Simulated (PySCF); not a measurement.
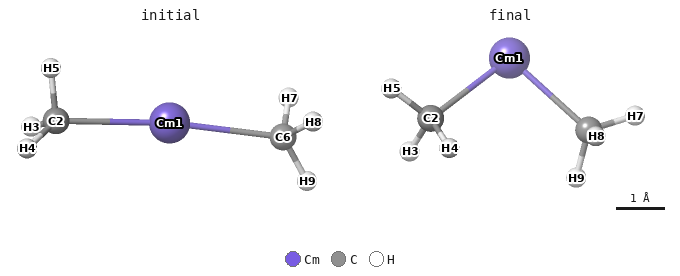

The structure of C2H6Cm (charge +1, multiplicity 8) before (left) and after (right) a relaxation, at one scale.

A ball-and-stick model, seen at a tilt.

The start is a saddle point found before, displaced along its imaginary mode.

Theory: UKS PBE0, Cm Stuttgart RSC 1997 with ECP60, C def2-SVP, H def2-SVP; non-relativistic Hamiltonian with scalar-relativistic core potentials; density fitting in PySCF.

Input
```
mol = gto.M(atom='''
Cm    -0.00823     0.00931    -0.00000
C      0.08325    -0.09412     2.40592
H     -0.88029    -0.52026     2.77362
H      0.89143    -0.51854     3.07595
H      0.00705     1.01832     2.62865
C      0.08325    -0.09418    -2.40592
H     -0.88224     0.50543    -2.57621
H      0.89337     0.50370    -2.87854
H      0.00705    -1.02979    -3.02347''',
    basis={'Cm': 'Stuttgart RSC 1997', 'C': 'def2-SVP', 'H': 'def2-SVP'},
    ecp={'Cm': 'Stuttgart RSC 1997'},
    charge=1, spin=7)
mf = dft.UKS(mol, xc='PBE0')
mf.grids.atom_grid = (50, 194)  # f atoms: at least (60, 302), unpruned
mf = mf.density_fit()  # Cm AutoAux, C def2-universal-JKFIT, H def2-universal-JKFIT
mf.conv_tol = 1e-08; mf.max_cycle = 55
mf.kernel(dm0)
# quasi-Newton relaxation in Cartesian coordinates to a largest gradient under 0.00045 Eh/bohr, steps kept in the point group
```

Run as
```bash
OMP_NUM_THREADS=4 python run.py
```

> What changed between the two?

The atom that moves furthest after the best rigid fit is H4 (1.73 Å). By element the largest moves are H 1.73 Å, Cm 1.51 Å, C 0.74 Å. Among the contacts that change: Cm1–C2 2.410 → 2.280 Å, C6–H7 1.149 → 1.106 Å, C2–H5 1.137 → 1.107 Å, C2–H4 1.132 → 1.105 Å. Bond angles that change, for instance: C2–Cm1–C6 173.4° → 94.8°, Cm1–C2–H4 129.3° → 111.3°, Cm1–C6–H7 95.4° → 112.5°. The energy falls by 1.567 eV in 41 geometry steps. Largest force component: 0.75 eV/Å at the start, 0.015 eV/Å at the end. The forces were under the threshold at step 37 (counted from 0), but the run went on from there.

Run time: the PySCF run behind this (9 atoms in its input) needed 5.7 min on 4 threads of Arm Neoverse V1. The host was shared with other jobs.
